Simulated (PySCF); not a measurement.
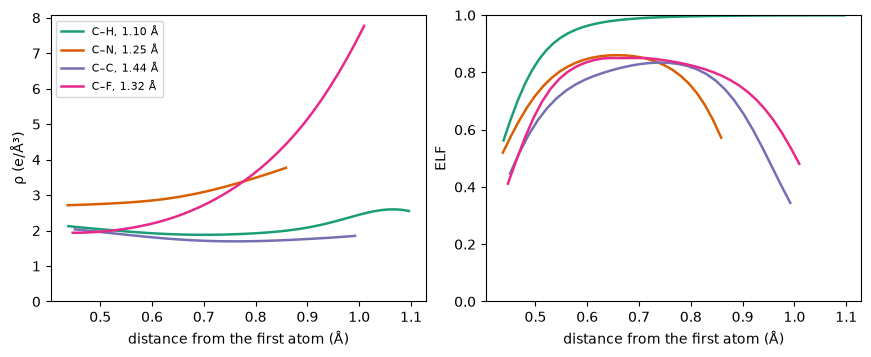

Figure. C4H2F5N (SMILES FC(F)(F)C(F)(F)C1=NC1). Total electron density and ELF along straight lines between neighbouring atoms. The curves leave out the atomic cores.

Geometry: PBE0-D3(BJ)/def2-SVP.

Level of theory: PySCF, PBE0/def2-SVPD, SCF density, gas phase.

```xyz
12

F     2.8271   -0.6151   -0.1292
C     1.7710    0.1628    0.0495
F     1.8162    1.1581   -0.8236
F     1.8013    0.6559    1.2779
C     0.4763   -0.6497   -0.1545
F     0.4843   -1.6764    0.7110
F     0.4825   -1.1410   -1.4028
C    -0.7631    0.1534    0.0511
N    -1.1226    1.2952    0.4072
C    -2.1999    0.2848    0.0403
H    -2.7993   -0.1130    0.8671
H    -2.7329    0.4579   -0.9018
```

Question: What can be read from the curves?

Answer: C–H (1.10 Å): ρ at the midpoint is about 2 e/Å³; the ELF climbs to about 1 towards the hydrogen, as it does in any bond to H: a covalent bond by its length.
C–N (1.25 Å): ρ at the midpoint is about 2.9 e/Å³; the ELF peaks at about 0.85 between the atoms: a multiple bond.
C–C (1.44 Å): the density is about 1.7 e/Å³ at the midpoint; the ELF peaks at about 0.85 between the atoms: a covalent bond.
C–F (1.32 Å): ρ is about 2.5 e/Å³ halfway; the ELF peaks at about 0.85 between the atoms, as expected for a polar covalent bond.

The TDDFT PBE0/def2-SVPD run behind this (12 atoms in its input) took 94 s (wall time) on one thread of Arm Neoverse N1, with a peak memory of 0.96 GiB. The host was shared with other jobs.
